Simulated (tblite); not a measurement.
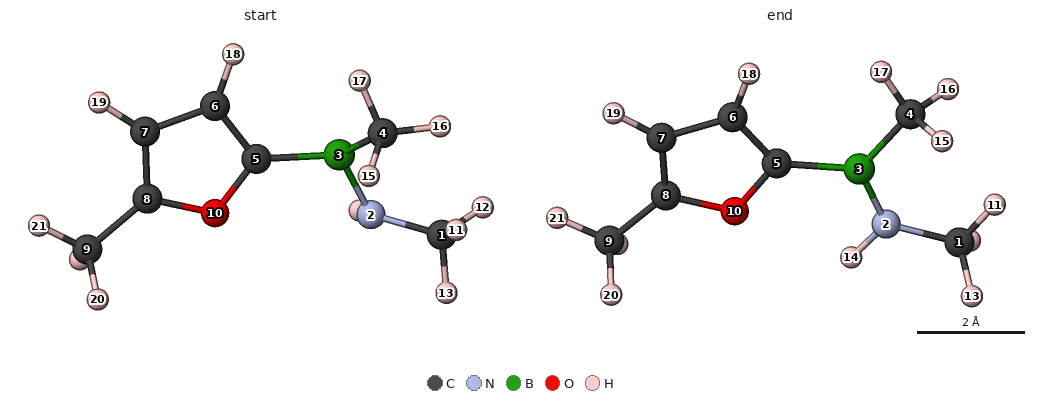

The structure of C₇H₁₂BNO before (left) and after (right) a relaxation, at one scale.

Style: ball-and-stick. Shown at a tilt.

All numbers below come from tblite, GFN2-xTB geometry optimisation, gas phase. 

Question: Describe what moved and what it gained.

Answer: After 131 geometry steps the energy has fallen by 31.1 kcal/mol. The atom that moves furthest after the best rigid fit is an H atom (1.47 Å). By element the largest moves are H 1.47 Å, N 0.52 Å, B 0.52 Å, C 0.51 Å, O 0.04 Å. Among the contacts that change: B–N 1.510 → 1.387 Å, C–O 1.317 → 1.369 Å, C–H 1.134 → 1.094 Å, H–N 1.045 → 1.010 Å. Bond angles that change, for instance: C–N–B 116.3° → 129.1°, H–C–H 115.4° → 106.8°, C–B–C 113.7° → 121.4°. The run took 3.7 s on 1 thread of Intel(R) Xeon(R) Processor @ 2.50GHz, with other jobs on the host.
